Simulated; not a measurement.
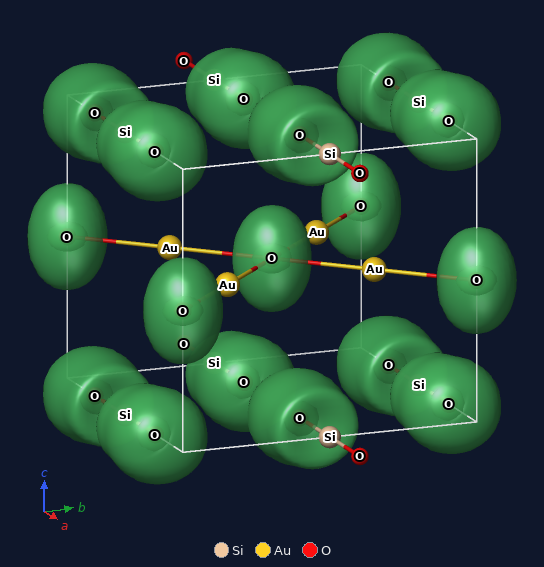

Figure 1: SiAu₂O₃. Isosurface of the electron localisation function at 0.65 (green), seen slightly off an axis. Only the valence region is drawn (cores and ρ < 0.01 e/Å³ removed). Sticks mark near contacts.

Space group Cmmm; a cell that goes back to a database of computed crystals (as listed there, or changed since), not necessarily the ambient phase; started from the CeAl2Cu3-65 prototype, which need not be the ambient phase.

Method: DFT, r2SCAN+rVV10, plane waves, PAW.

Core electrons are frozen (PAW), and the valence fields are smoothed inside the atomic spheres.

Question: Describe the localisation domains.

Answer: The surface consists of four regions on O in which the atom's valence shell and bonds are merged and two regions wrapped around O (the valence shell of each), counted in one cell of 12 atoms. Any copies at cell faces, edges or corners count once. Profiles from the grid: Si–O (1.52 Å): the ELF peaks at about 0.80 between the atoms; a polar covalent bond. Au–O (2.08 Å): the ELF peaks at about 0.80 in the valence shell of O, 0.6 Å from its nucleus, and drops to about 0.15 between the two atoms.

Run time: the r2SCAN+rVV10 single point behind this (6 atoms in its input) took 34 s on 2 threads of Arm Neoverse V2, with a peak memory of 0.8 GiB. The command was `dft run input.yaml --threads 2 --pin off --max-ram 2211MiB --backend cpu --events-out ev --progress --plain --runs-dir out`. The host was shared, and the program was a development build.
